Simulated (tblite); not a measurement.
**Geometry relaxation, with input and output: C3H9O2Si**

- system: C3H9O2Si, multiplicity 2
- method: GFN2-xTB geometry optimisation, gas phase (tblite 0.8.0)

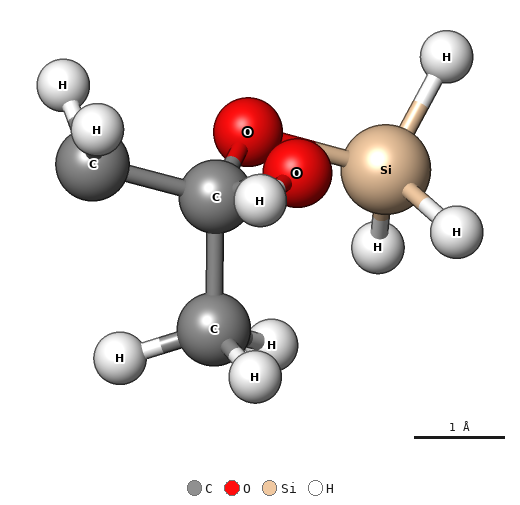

*The structure as given in the input (ball-and-stick view, seen at a tilt).*

Bond lengths as drawn: C–C 1.50 to 1.51 Å, C–H 1.10 to 1.15 Å, C–O 1.39 to 1.41 Å, H–O 1.03 Å, H–Si 1.45 to 1.48 Å and O–Si 1.71 Å.

## Input file
```
{"job": {"kind": "relax", "xc": "GFN2-xTB", "basis": "xTB"}, "charge": 0, "multiplicity": 2}
C     -0.228436     0.519840    -0.110852
O      1.037486     0.216606    -0.596426
Si     1.743951    -1.161089     0.135649
C     -1.169886    -0.645529    -0.331396
O     -0.145602     0.816817     1.262517
C     -0.823086     1.695257    -0.825251
H      1.649865    -2.339429    -0.701071
H      1.067287    -1.463230     1.415425
H      3.150534    -0.823487     0.414114
H     -1.799534    -0.443446    -1.224065
H     -1.794385    -0.757402     0.597105
H     -0.536668    -1.592681    -0.474748
H     -1.012589     1.299737     1.550466
H     -1.057247     2.515271    -0.068700
H     -0.031917     2.139978    -1.454405
```

The first line tells a small driver script what to run in tblite; the rest is the geometry in Å.

Run on 1 CPU thread, shared host.

Command:
```bash
OMP_NUM_THREADS=1 python <driver script> task.json out
```

## What the program printed
```
step      E/eV     max force
  0    -566.06950    3.463
  1    -566.46559    1.900
  2    -566.62246    1.038
  3    -566.71997    0.794
  4    -566.81347    0.604
  5    -566.85386    0.548
  6    -566.88829    0.421
  7    -566.90911    0.307
  8    -566.92582    0.307
  9    -566.94276    0.357
 10    -566.96202    0.397
 11    -566.98128    0.338
 12    -566.99929    0.326
 13    -567.01693    0.311
 14    -567.03385    0.316
 15    -567.04638    0.282
 16    -567.05652    0.247
 17    -567.06604    0.227
 18    -567.07431    0.218
 19    -567.08001    0.163
 20    -567.08334    0.142
 21    -567.08587    0.126
 22    -567.08861    0.165
 23    -567.09122    0.136
 24    -567.09304    0.088
 25    -567.09424    0.157
 26    -567.09544    0.095
 27    -567.09688    0.093
 28    -567.09822    0.084
 29    -567.09921    0.078
 30    -567.10075    0.104
 31    -567.10273    0.158
 32    -567.10546    0.171
 33    -567.10843    0.130
 34    -567.11128    0.133
 35    -567.11396    0.125
 36    -567.11641    0.138
 37    -567.11848    0.326
 38    -567.12041    0.319
 39    -567.12433    0.175
 40    -567.13135    0.153
 41    -567.13975    0.198
 42    -567.14666    0.803
 43    -567.15532    0.305
 44    -567.16739    0.216
 45    -567.18169    1.194
 46    -567.20023    0.268
 47    -567.21439    0.306
 48    -567.21873    1.280
 49    -567.23910    0.314
 50    -567.24925    0.273
 51    -567.26056    1.038
 52    -567.27362    0.200
 53    -567.28077    0.191
 54    -567.28992    0.727
 55    -567.29760    0.202
 56    -567.30263    0.177
 57    -567.31016    0.187
 58    -567.31416    0.177
 59    -567.32012    0.142
 60    -567.32291    0.139
 61    -567.32514    0.144
 62    -567.32696    0.147
 63    -567.32895    0.108
 64    -567.33079    0.113
 65    -567.33209    0.095
 66    -567.33312    0.080
 67    -567.33388    0.075
 68    -567.33463    0.068
 69    -567.33542    0.070
 70    -567.33628    0.081
 71    -567.33726    0.084
 72    -567.33826    0.074
 73    -567.33910    0.074
 74    -567.33973    0.069
 75    -567.34027    0.062
 76    -567.34080    0.063
 77    -567.34141    0.075
 78    -567.34211    0.075
 79    -567.34289    0.065
 80    -567.34365    0.067
 81    -567.34434    0.058
 82    -567.34495    0.064
 83    -567.34551    0.070
 84    -567.34604    0.053
 85    -567.34650    0.051
 86    -567.34687    0.049
 87    -567.34718    0.069
 88    -567.34745    0.066
 89    -567.34767    0.039
 90    -567.34785    0.037
 91    -567.34805    0.043
 92    -567.34832    0.064
 93    -567.34866    0.070
 94    -567.34908    0.051
 95    -567.34948    0.051
 96    -567.34978    0.038
 97    -567.34999    0.038
 98    -567.35016    0.036
 99    -567.35034    0.034
100    -567.35058    0.040
101    -567.35090    0.052
102    -567.35126    0.054
103    -567.35161    0.042
104    -567.35188    0.031
105    -567.35206    0.028
106    -567.35218    0.024
107    -567.35227    0.022
108    -567.35235    0.021
109    -567.35241    0.025
110    -567.35246    0.019
111    -567.35249    0.013
112    -567.35251    0.013
113    -567.35252    0.012
114    -567.35254    0.009
115    -567.35255    0.010
116    -567.35256    0.008
117    -567.35258    0.011
118    -567.35260    0.013
119    -567.35263    0.014
120    -567.35266    0.018
121    -567.35271    0.018
122    -567.35275    0.013
123    -567.35278    0.012
124    -567.35280    0.014
125    -567.35284    0.016
126    -567.35291    0.022
127    -567.35300    0.026
128    -567.35309    0.023
129    -567.35315    0.014
130    -567.35319    0.018
131    -567.35323    0.018
132    -567.35328    0.024
133    -567.35333    0.024
134    -567.35336    0.017
135    -567.35339    0.011
136    -567.35341    0.011
137    -567.35344    0.017
138    -567.35347    0.022
139    -567.35350    0.022
140    -567.35355    0.019
141    -567.35361    0.024
142    -567.35367    0.021
143    -567.35374    0.025
144    -567.35382    0.029
145    -567.35394    0.032
146    -567.35409    0.038
147    -567.35425    0.040
148    -567.35437    0.033
149    -567.35444    0.031
150    -567.35451    0.019
151    -567.35458    0.022
152    -567.35468    0.030
153    -567.35479    0.031
154    -567.35490    0.023
155    -567.35497    0.019
156    -567.35501    0.018
157    -567.35505    0.015
158    -567.35510    0.015
159    -567.35517    0.012
160    -567.35520    0.009
161    -567.35522    0.010
162    -567.35523    0.008
163    -567.35524    0.007
```

## Trajectory as extended XYZ (Å, eV, eV/Å), 7 of the 29 frames kept, from step=0 to step=163
```
15
Properties=species:S:1:pos:R:3:forces:R:3 step=0 energy=-566.06950
C    -0.2284    0.5198   -0.1109   -0.5230   0.0460  -0.4890
O     1.0375    0.2166   -0.5964    0.4080  -1.1360   1.1180
Si    1.7440   -1.1611    0.1356    0.2470   1.2190   0.3110
C    -1.1699   -0.6455   -0.3314   -0.5460  -1.7580   0.1570
O    -0.1456    0.8168    1.2625   -1.5160   1.0660   0.9900
C    -0.8231    1.6953   -0.8253    2.2270   2.2950   1.3290
H     1.6499   -2.3394   -0.7011   -0.0410  -0.1380  -0.3760
H     1.0673   -1.4632    1.4154    0.1900   0.0570  -0.2730
H     3.1505   -0.8235    0.4141   -0.3430   0.1160  -0.2340
H    -1.7995   -0.4434   -1.2241    0.3380  -0.4340   0.6440
H    -1.7944   -0.7574    0.5971    0.3720  -0.0870  -1.0720
H    -0.5367   -1.5927   -0.4747   -1.3830   1.2570   0.1010
H    -1.0126    1.2997    1.5505    1.9820  -1.1430  -0.6140
H    -1.0572    2.5153   -0.0687   -0.5440  -1.0010  -1.1150
H    -0.0319    2.1400   -1.4544   -0.8680  -0.3600  -0.4760
15
Properties=species:S:1:pos:R:3:forces:R:3 step=30 energy=-567.10075
C    -0.2366    0.4915    0.0174    0.0360   0.0850  -0.0240
O     1.0107    0.0394   -0.3627    0.0200  -0.0110   0.0130
Si    1.9099   -1.1866    0.2216    0.0060   0.0640   0.0720
C    -1.3398   -0.5394   -0.3755   -0.0520  -0.0760  -0.0480
O    -0.2374    0.6407    1.4245   -0.0240   0.0120   0.0230
C    -0.5293    1.7600   -0.6894   -0.0030   0.0500   0.0100
H     1.8024   -2.2871   -0.7466    0.0180   0.0110   0.0080
H     1.4502   -1.6503    1.5284    0.0250  -0.0040  -0.0170
H     3.2509   -0.6093    0.2728   -0.0670  -0.0320  -0.0450
H    -1.8254   -0.2383   -1.2988   -0.0210  -0.0590  -0.0510
H    -2.0779   -0.6028    0.4194    0.0010   0.0250  -0.0200
H    -0.8705   -1.5072   -0.5131   -0.0400  -0.0450   0.0240
H    -0.8766    1.3199    1.6674    0.0750  -0.0140   0.0130
H    -1.3031    2.4132   -0.3312    0.0440  -0.0230  -0.0230
H    -0.0778    1.9335   -1.6458   -0.0200   0.0180   0.0660
15
Properties=species:S:1:pos:R:3:forces:R:3 step=54 energy=-567.28992
C    -0.3940    0.4344   -0.0096    0.0220  -0.0060   0.0360
O     0.8918    0.0516   -0.3821    0.0930  -0.0030   0.1590
Si    1.8584   -1.1027    0.2092    0.1660  -0.0830  -0.0380
C    -1.4067   -0.6248   -0.4779   -0.1180   0.0810  -0.0220
O    -0.5274    0.4687    1.3942    0.3720   0.6070   0.1500
C    -0.6069    1.7676   -0.6116   -0.1880  -0.0990   0.0890
H     1.6979   -2.3020   -0.6180    0.0180  -0.0270   0.0390
H     1.6212   -1.4343    1.6122   -0.0390   0.0110  -0.0020
H     3.1411   -0.4320    0.0287    0.0620  -0.0770  -0.0130
H    -1.4068   -0.6576   -1.5618    0.0230  -0.1350  -0.0280
H    -2.4022   -0.3742   -0.1180    0.0880   0.0350  -0.0050
H    -1.0969   -1.5773   -0.0522   -0.0610   0.0500  -0.1060
H    -0.0364    1.2454    1.7370   -0.2760  -0.5580  -0.1870
H    -1.3543    2.4070   -0.1971   -0.1280   0.1570  -0.0140
H     0.0710    2.1073   -1.3646   -0.0330   0.0480  -0.0590
15
Properties=species:S:1:pos:R:3:forces:R:3 step=84 energy=-567.34604
C    -0.3600    0.4720    0.0179   -0.0030   0.0020   0.0200
O     0.9602    0.1396   -0.2936   -0.0380  -0.0150  -0.0160
Si    1.8548   -1.1186    0.2144   -0.0140   0.0330   0.0390
C    -1.3410   -0.5970   -0.5060    0.0200   0.0120  -0.0160
O    -0.5278    0.4880    1.4149    0.0000   0.0130   0.0280
C    -0.6739    1.7908   -0.5804    0.0000  -0.0300  -0.0250
H     1.5531   -2.3203   -0.5675   -0.0070  -0.0040  -0.0090
H     1.6507   -1.4134    1.6342   -0.0010   0.0000  -0.0200
H     3.1777   -0.5711   -0.0455    0.0270  -0.0120  -0.0370
H    -1.2062   -0.7210   -1.5752    0.0070   0.0020  -0.0190
H    -2.3570   -0.2830   -0.2899   -0.0050  -0.0030  -0.0060
H    -1.1359   -1.5333    0.0049    0.0190   0.0110   0.0190
H     0.0747    1.1477    1.7791   -0.0260  -0.0040   0.0390
H    -1.5018    2.3520   -0.1959    0.0120   0.0060   0.0010
H    -0.1178    2.1448   -1.4232    0.0100  -0.0100   0.0010
15
Properties=species:S:1:pos:R:3:forces:R:3 step=114 energy=-567.35254
C    -0.3675    0.4822    0.0463   -0.0050  -0.0040  -0.0010
O     0.9658    0.1679   -0.2302    0.0000  -0.0010  -0.0050
Si    1.8523   -1.1203    0.2053    0.0010  -0.0040  -0.0080
C    -1.3091   -0.6021   -0.5163   -0.0050  -0.0050  -0.0020
O    -0.5851    0.4899    1.4353    0.0090   0.0010   0.0010
C    -0.6735    1.7933   -0.5704    0.0000   0.0020   0.0050
H     1.4543   -2.3183   -0.5416    0.0040   0.0040   0.0060
H     1.7492   -1.4051    1.6367    0.0010   0.0040   0.0080
H     3.1624   -0.6202   -0.1856   -0.0020  -0.0030   0.0000
H    -1.1009   -0.7500   -1.5709    0.0030   0.0010  -0.0020
H    -2.3401   -0.2930   -0.3772    0.0010   0.0020   0.0000
H    -1.1302   -1.5221    0.0331   -0.0010   0.0020  -0.0020
H    -0.0298    1.1728    1.8302   -0.0030  -0.0050   0.0020
H    -1.4684    2.3903   -0.1711    0.0040   0.0040  -0.0020
H    -0.1295    2.1119   -1.4351   -0.0050   0.0000   0.0000
15
Properties=species:S:1:pos:R:3:forces:R:3 step=138 energy=-567.35347
C    -0.3701    0.4719    0.0404    0.0000  -0.0010  -0.0040
O     0.9602    0.1552   -0.2542   -0.0040  -0.0030   0.0040
Si    1.8619   -1.1109    0.2139   -0.0150  -0.0010   0.0160
C    -1.3189   -0.5975   -0.5401    0.0020  -0.0060  -0.0030
O    -0.5791    0.4509    1.4293   -0.0060   0.0020  -0.0030
C    -0.6722    1.7959   -0.5491    0.0030  -0.0020  -0.0010
H     1.4492   -2.3432   -0.4653    0.0000   0.0000   0.0020
H     1.7976   -1.3303    1.6603    0.0070   0.0060  -0.0140
H     3.1580   -0.6233   -0.2344    0.0030  -0.0040   0.0010
H    -1.0831   -0.7588   -1.5869   -0.0050   0.0100  -0.0030
H    -2.3474   -0.2679   -0.4322    0.0040  -0.0010  -0.0020
H    -1.1732   -1.5153    0.0217    0.0070  -0.0130   0.0010
H    -0.0349    1.1365    1.8342    0.0090   0.0040   0.0060
H    -1.4315    2.4101   -0.1089   -0.0010   0.0050   0.0010
H    -0.1668    2.1040   -1.4405   -0.0030   0.0050  -0.0010
15
Properties=species:S:1:pos:R:3:forces:R:3 step=163 energy=-567.35524
C    -0.3792    0.4555    0.0265   -0.0030  -0.0010   0.0010
O     0.9504    0.1339   -0.2795    0.0000   0.0040  -0.0030
Si    1.8680   -1.0946    0.2530    0.0030   0.0030   0.0010
C    -1.3269   -0.5892   -0.5984    0.0000   0.0000  -0.0020
O    -0.5914    0.3909    1.4108   -0.0050  -0.0010   0.0030
C    -0.6690    1.7998   -0.5224    0.0040  -0.0010   0.0010
H     1.4081   -2.3874   -0.2630   -0.0020   0.0030   0.0000
H     1.9040   -1.1641    1.7152    0.0000   0.0030  -0.0030
H     3.1341   -0.6699   -0.3257    0.0020  -0.0040   0.0010
H    -1.1167   -0.6769   -1.6593    0.0000   0.0010  -0.0020
H    -2.3565   -0.2828   -0.4436    0.0010  -0.0030   0.0020
H    -1.1529   -1.5401   -0.1035   -0.0060  -0.0010   0.0010
H    -0.0422    1.0575    1.8400    0.0020   0.0000  -0.0010
H    -1.3210    2.4641    0.0084    0.0010  -0.0030  -0.0030
H    -0.2591    2.0806   -1.4703    0.0010  -0.0010   0.0040
```

## Summary

```tsv
quantity	value
outcome	converged
total energy	−567.3552 eV
wall time	3.9 s
peak memory	0.18 GiB
```

Hardware: one thread of Arm Neoverse V1. The machine was shared with other jobs.
